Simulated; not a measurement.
**Single-point calculation, with input and output: TaO2**

The run: single-point calculation of TaO2 (slab, 3 atoms in the cell). Method and program: DFT PBE+D3(BJ), scalar-relativistic, plane waves, PAW, PAW set soft_1, no spin polarisation.

Figures and captions count atoms from 1; the log counts them from 0 in places.

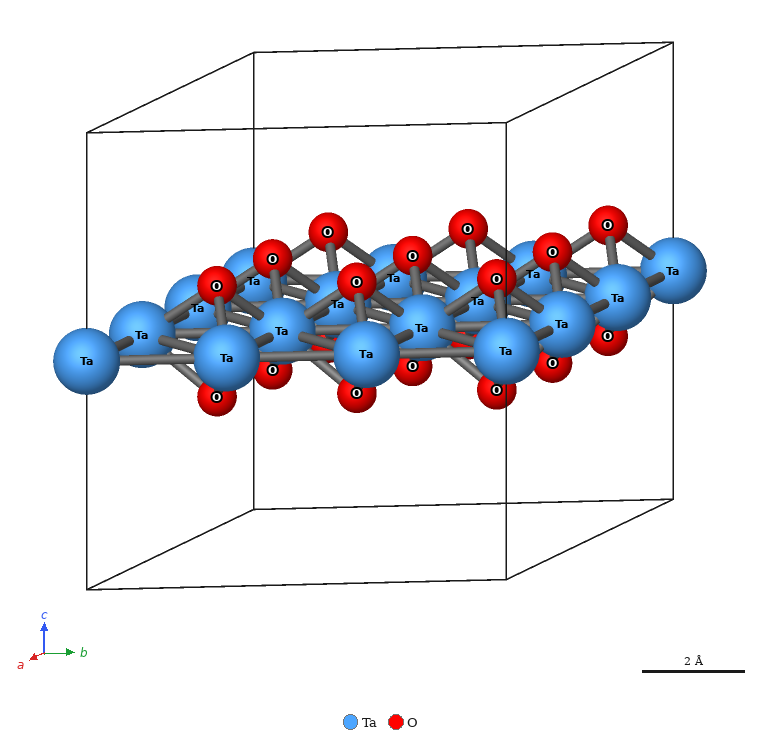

*The input geometry (ball-and-stick view of the 3 × 3 repeat of the cell, with the vacuum cut short, seen slightly off an axis). An atom can appear more than once, as a periodic image.*

Near neighbours in the periodic cell (some may lie outside the picture): Ta has 6 O at 1.96 Å and 6 Ta at 2.79 Å; O has 3 Ta at 1.96 Å.

**Summary**

| quantity | value |
| --- | --- |
| outcome | converged |
| electrons treated | 25 |
| free energy | −11069.5245 eV |
| work function, top face | 6.49 eV |
| work function, bottom face | 6.49 eV |
| Fermi energy | −6.487 eV |
| gap on the k-point mesh | none (metallic) |
| work function (upper face) | 6.49 eV |
| largest force (length of the vector) | 3.916 eV/Å |
| hardware | 1 thread of Arm Neoverse V2, 24 GiB of memory available, shared host |
| wall time | 18 s |
| peak memory | 0.44 GiB |

**Notes**

Warnings of the run: the exchange-correlation potential is rough where the density is thin. Spin–orbit coupling is left out, which matters for Ta. The cell holds an odd number of electrons but the run has no spin polarisation, so a band is left half filled.

**Input**
```yaml
crystal:
  lattice:
    - [2.788, 0.0, 0.0]
    - [-1.394, 2.4144788258, 0.0]
    - [0.0, 0.0, 32.0]
  atoms:
    - { symbol: Ta, position: [0.0, 0.0, 0.5] }
    - { symbol: O, position: [0.3333333333, 0.6666666667, 0.535046875] }
    - { symbol: O, position: [0.3333333333, 0.6666666667, 0.464953125] }
  periodic: [true, true, false]
basis:
  ecutwfc: 420
kpoints:
  mp_grid: { grid: [18, 18, 1] }
hamiltonian:
  xc: pbe
  pseudopotentials: { kind: paw, paw: { folder: soft_1 } }
  dispersion: d3bj
scf:
  occupations: { method: gaussian, width: 0.1 }
output:
  forces: true
  stress: true
  eigenvalues: true
  write_density: true
  write_potential: true
  elf: true
  volumetric_format: npy
```

Command:
```bash
dft run input.yaml --threads 1 --pin off --max-ram 3072MiB --backend cpu --events-out ev --progress --plain --runs-dir out
```

**What the program printed**
```
Engine: dft, aarch64-unknown-linux-gnu
Pseudopotentials: kind: paw
Pseudopotential: Ta, paw, valence charge 13, recommended cutoff 420 eV (normal), [file]
Pseudopotential: O, paw, valence charge 6, recommended cutoff 420 eV (normal), [file]
Functional definition: PBE
  parameter kappa = 0.804
  parameter beta = 0.06672455060314922
  exchange = pbe_x(kappa = kappa, mu = beta*pi^2/3)
  correlation = pbe_c(beta = beta)
Crystal: 3 atoms, lattice volume = 215.410 Å³
Basis set: ecut = 420 eV, 4235 PW (Γ), exchange–correlation on 40×40×432 points (8 copies of the dense FFT grid, shifted against one another)
Bands: 17, of which v1, the nominal top of the filled ones, is band 13 counted from 1 (12 counted from 0)
Symmetry: 12 space group operations
Space group: P-6m2 (ITA 187), of the structure as read, at distance tolerance 6.0e-5 Å
k-points: 37 of 324 (time reversal used)
Non-local potential: Ta, projectors of the file, l = 0: 3, l = 1: 2, l = 2: 2, l = 3: 1
Non-local potential: O, projectors of the file, l = 0: 2, l = 1: 2, l = 2: 1
PAW form: soft (Blöchl's): semilocal exchange-correlation on the pseudo side does not see the compensation charge
PAW one-centre angular grid: Ta, 590 points (default); XC on 64 Gauss nodes
PAW one-centre angular grid: O, 110 points (default); XC on 64 Gauss nodes
Initial density: superposition of atomic densities (neutral atoms: chi_scale 0, normalization atom)
Initial wavefunctions: pseudopotential atomic-orbital guess
Functional: x = pbe(κ = 0.804, μ = 0.2195149727645171), c = pbe(β = 0.06672455060314922)
SCF iter   1: F=—  HF=-11072.313372 eV  |F-HF|=—  |Δ(HF+E_count)|=         —  Δρ=7.16e-2  dr2=1.03e1  ethr=3.10e-3  ⟨swp⟩=12.6  Hψ=5707  notcnv=0
preconditioner: auto → LDOS  [metal: Δε(μ)=0.023 eV  Ē_g=15.508 eV  σ=0.100 eV  W_gap=0.13  n_scr=18 (ndim 8)  ℏωp=10.4 eV  f_vac=0.818  D(μ)=4.04/eV (n_scr^D=18)  β→1.0]
SCF iter   2: F=—  HF=-11069.706011 eV  |F-HF|=—  |Δ(HF+E_count)|=    2.61e0  Δρ=2.60e-2  dr2=1.58e0  ethr=3.10e-3  ⟨swp⟩=5.2  Hψ=2376  notcnv=0  defer=8
SCF iter   3: F=—  HF=-11069.585737 eV  |F-HF|=—  |Δ(HF+E_count)|=   1.20e-1  Δρ=1.28e-2  dr2=3.52e-1  ethr=3.10e-3  ⟨swp⟩=4.8  Hψ=2072  notcnv=0  defer=8
SCF iter   4: F=—  HF=-11069.518570 eV  |F-HF|=—  |Δ(HF+E_count)|=   6.72e-2  Δρ=3.11e-3  dr2=2.48e-2  ethr=1.41e-3  ⟨swp⟩=3.4  Hψ=1444  notcnv=0  defer=8
SCF iter   5: F=—  HF=-11069.520360 eV  |F-HF|=—  |Δ(HF+E_count)|=   1.79e-3  Δρ=1.39e-3  dr2=2.17e-3  ethr=9.93e-5  ⟨swp⟩=3.6  Hψ=1677  notcnv=0  defer=8
SCF iter   6: F=—  HF=-11069.523018 eV  |F-HF|=—  |Δ(HF+E_count)|=   2.66e-3  Δρ=5.98e-4  dr2=3.00e-4  ethr=8.68e-6  ⟨swp⟩=3.6  Hψ=1390  notcnv=0  defer=8
SCF iter   7: F=—  HF=-11069.524339 eV  |F-HF|=—  |Δ(HF+E_count)|=   1.32e-3  Δρ=1.18e-4  dr2=1.38e-5  ethr=1.20e-6  ⟨swp⟩=3.6  Hψ=1435  notcnv=0  defer=8
SCF iter   8: F=—  HF=-11069.524518 eV  |F-HF|=—  |Δ(HF+E_count)|=   1.79e-4  Δρ=2.16e-5  dr2=7.10e-7  ethr=5.54e-8  ⟨swp⟩=3.2  Hψ=1356  notcnv=0  defer=8
SCF iter   9: F=-11069.524524 eV  HF=-11069.524523 eV  |F-HF|=7.38e-7  |Δ(HF+E_count)|=   5.05e-6  Δρ=4.36e-6  dr2=2.50e-8  ethr=4.00e-10  ⟨swp⟩=27.4  Hψ=9392  notcnv=0
SCF 1 converged in 9 iterations: F = -11069.524524 eV  dr2 = 2.50e-8
  greatest PAW one-centre occupation: 0.999 electrons in one spin orbital (limit 2), on the Ta atom at site 0 (counted from 0), in its partial waves of l = 0
```

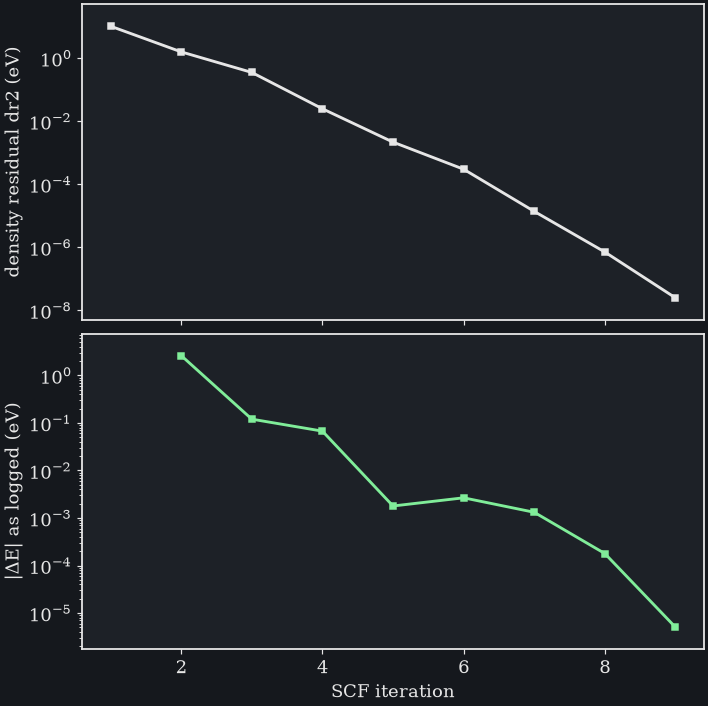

*Convergence of the self-consistent field: density residual dr2 and size of the energy change against the SCF iteration.*

The residual falls at every step.

```
WARN: The output density's exchange-correlation potential varies sharply where the density is thin. Do not read a vacuum level from v_tot or v_xc, or from such a field of the output density. On a cell that repeats whose density bears no net charge and no dipole along the vacuum's axis use v_es (v_loc + v_h of the components); under efield.dipole_correction with no amplitude use v_es + v_field, which holds any external_charges[].barrier, or the levels of the report's work_function block, which leave it out; under a non-zero efield.amplitude the vacuum is tilted and has no level; on a cell that repeats and bears such a dipole with no correction it is tilted too, and efield.dipole_correction with no amplitude gives each side of its ramp a level where efield: is served; in a cell that repeats whose density bears a net charge (total_charge, or a fill off its count) it is curved and has none; of a slab under crystal.periodic whose density bears no net charge use v_es, which has a level on each side, short of where the two are joined; of another it falls or rises all the way out and has none; of a slab beside external_charges read slab_vacuum_level instead, which it has where they leave it neutral. The grid or the basis barely resolves most such structure, and the values can differ between equally converged runs; as a rule a tighter scf.convergence.dr2_threshold does not remove it. Where the density itself ripples (under the LDA too) a higher basis.ecutwfc lessens it. The files hold the spikes' plane waves up to the density's cutoff. Files: v_tot_of_output_density and the like, and their columns of v_z.tsv (output.write_potential); v_xc_of_output_density and the like, and their columns of v_comp_z.tsv (output.write_potential_components). Measured: with its Gaussian average of σ = 0.25 Å subtracted twice, the exchange-correlation potential is over 0.1 eV at 6 of the grid points where the equally averaged density (valence and model cores) is under 1e-3 e/Å³, and 0.116 eV at the most among them, at an averaged density of 6.0e-9 e/Å³. The input density's (outcome.potential() and, of a run that writes arrays, v_tot and v_xc) is over 0.1 eV, so measured, at 5569 points of its own thin density, 0.203 eV at the most. See output.write_potential in the manual, Limitations
SCF converged after 9 iterations
Free energy (F): -11069.524524 eV
Harris-Foulkes:  -11069.524523 eV  (|F-HF|=7.38e-7)
Internal energy: -11069.511378 eV  (E = F + TS)
E sigma→0 (E₀):  -11069.517951 eV
Entropy (-TS):   -0.013146 eV (-4.382 meV/atom)
Fermi energy:    -6.487022 eV
--- Per-component energies (eV) ---
  E_band       = -644.573942
  E_kinetic    = 745.427282
  E_local      = -59605.050180  (includes V_loc(G=0)·N_el)
  E_nonlocal   = 96.694836
  E_hartree    = 29365.888199
  E_xc         = -468.243411
  E_vxc        = -421.322969  (∫ρ·V_xc dr)
  E_paw        = -8632.395178  (= ΣΔE_a)
  E_vpaw       = -192.092623  (= ΣTr[D̂ρ^β])
  E_aug_tail   = 0.001722  (compensation charges beyond the density's cutoff)
  E_ewald      = 27428.654797
  E_disp       = -0.489445  (pairwise vdW)
  E_smearing   = -0.013146  (= −TS)
  E_closure    = -0.000000  (closes the sum)
  Σ components = -11069.524524   (vs F -11069.524524, Δ=0.00e0)
--- Forces (eV/Å), atoms counted from 1 ---
  atom   1  Ta    -0.00000000    -0.00000000     0.00000000
  atom   2  O     -0.00000000    -0.00000000     3.91581549
  atom   3  O      0.00000000    -0.00000000    -3.91581549
  max |Σ_I F_I| component: 4.44e-16 eV/Å
--- 2D stress c σ (N/m, compression-positive) ---
       31.664074      -0.000000       0.000000
        0.000000      31.664074       0.000000
        0.000000       0.000000       0.000000
  P = ½ c Tr σ = 31.6641 N/m
--- Band table (eV; the first three rows and the last of 37) ---
  k-point 0: bands = ["-74.3748", "-41.4607", "-40.3830", "-40.3830", "-27.4809", "-24.4746", "-14.3081", "-12.3124", "-12.3124", "-10.6652", "-10.6652", "-9.3008", "-4.4313", "-1.7874 (-1.7874°)", "-1.7874 (-1.7874°)", "-1.7847", "-0.8594"]
  k-point 1: bands = ["-74.3699", "-41.4457", "-40.4537", "-40.3958", "-27.4056", "-24.5102", "-14.2334", "-12.4244", "-12.2394", "-10.7739", "-10.7279", "-9.2176", "-4.4974", "-1.8818 (-1.8818°)", "-1.7691 (-1.7691°)", "-1.4901", "-1.0014"]
  k-point 2: bands = ["-74.3556", "-41.4023", "-40.6522", "-40.4325", "-27.1952", "-24.6131", "-14.0397", "-12.6822", "-12.0292", "-11.0213", "-10.9015", "-9.0557", "-4.7919", "-1.7071", "-1.5949 (-1.5949°)", "-1.2288", "-1.1095"]
  k-point 36: bands = ["-74.1870", "-42.0113", "-41.5342", "-40.8652", "-25.7640", "-25.1005", "-14.4692", "-12.5130", "-11.8525", "-11.3839", "-10.0587", "-9.3436", "-6.5332", "-3.0747", "1.1088", "1.8647", "2.0433"]
  ° read free of the cell's end (the report's vacuum.weakly_bound_levels)
```

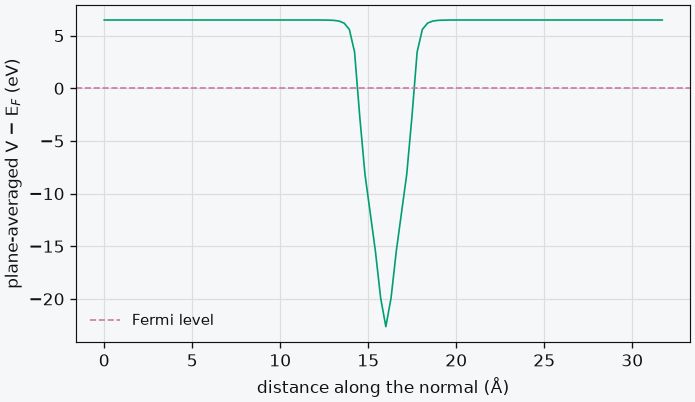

*Plane average of the electrostatic potential energy of an electron across the cell, from the Fermi level.*

The vacuum level lies 6.49 eV above the Fermi level.

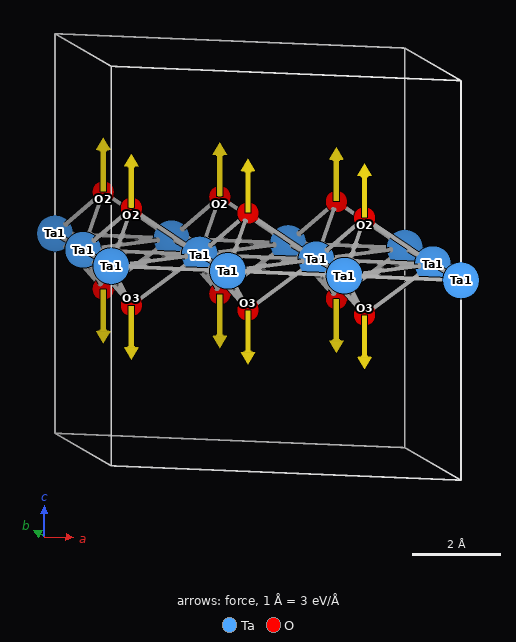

*Forces on the atoms as yellow arrows (ball-and-stick view of the 3 × 2 repeat of the cell, with the vacuum cut short, seen slightly off an axis; atoms are numbered from 1 in the order of the input).*

The largest act on O2, O3 (3.92 eV/Å). The geometry is not a stationary point of this energy.

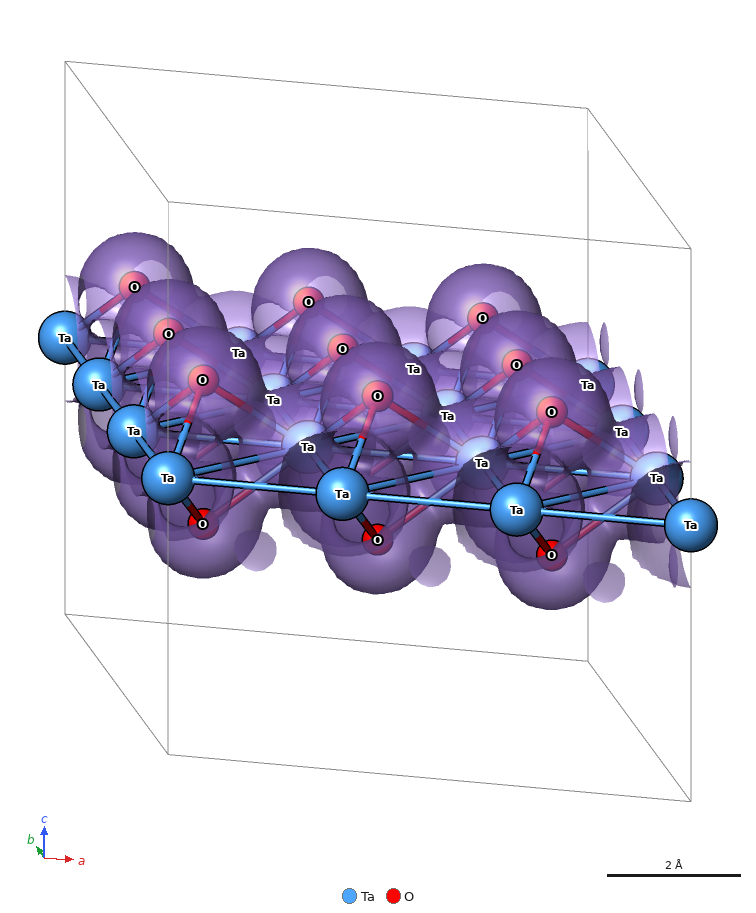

*Isosurface of the valence electron density at 0.6 e/Å³ (purple), seen slightly off an axis. Sticks mark near contacts.*

At this value the density is joined into sheets; it holds about 80 % of the electrons treated as valence (semicore included). It is pinched off along the Ta–Ta (2.79 Å) contacts. On the grid the lowest density along these lines, outside the cores, is 0.93 e/Å³ (Ta–O, 1.96 Å) and 0.35 e/Å³ (Ta–Ta, 2.79 Å). The fields are those of the smooth PAW valence density.

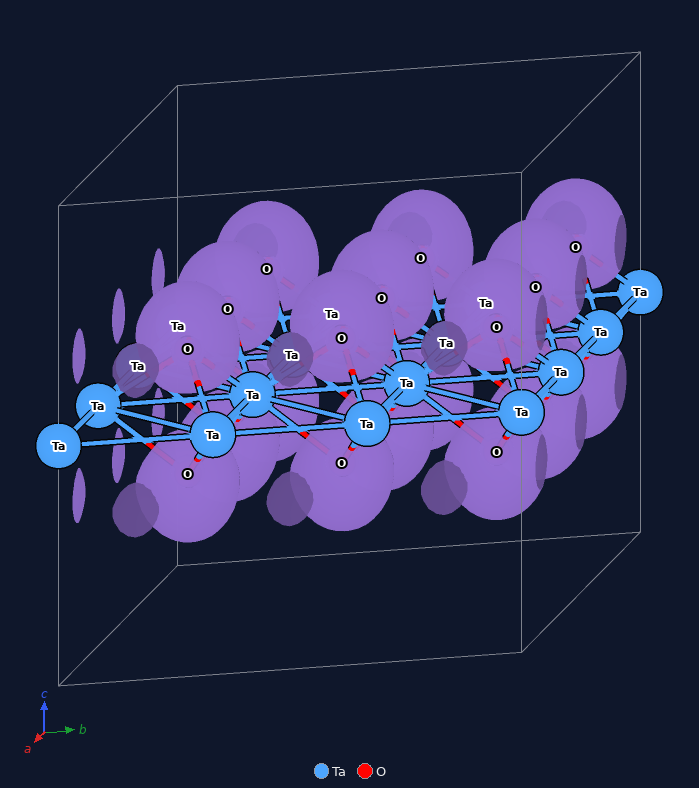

*Isosurface of the ELF at 0.6 (purple), seen slightly off an axis. Only the valence region is drawn (cores and ρ < 0.01 e/Å³ removed). Sticks mark near contacts.*

Profiles from the grid: Ta–O (1.96 Å): the ELF peaks at about 0.80 in the valence shell of O, 0.6 Å from its nucleus, and drops to about 0.25 between the two atoms (a polar contact without a shared pair, in a metal). Ta–Ta (2.79 Å): the ELF is about 0.20 at the midpoint (no shared electron pair).
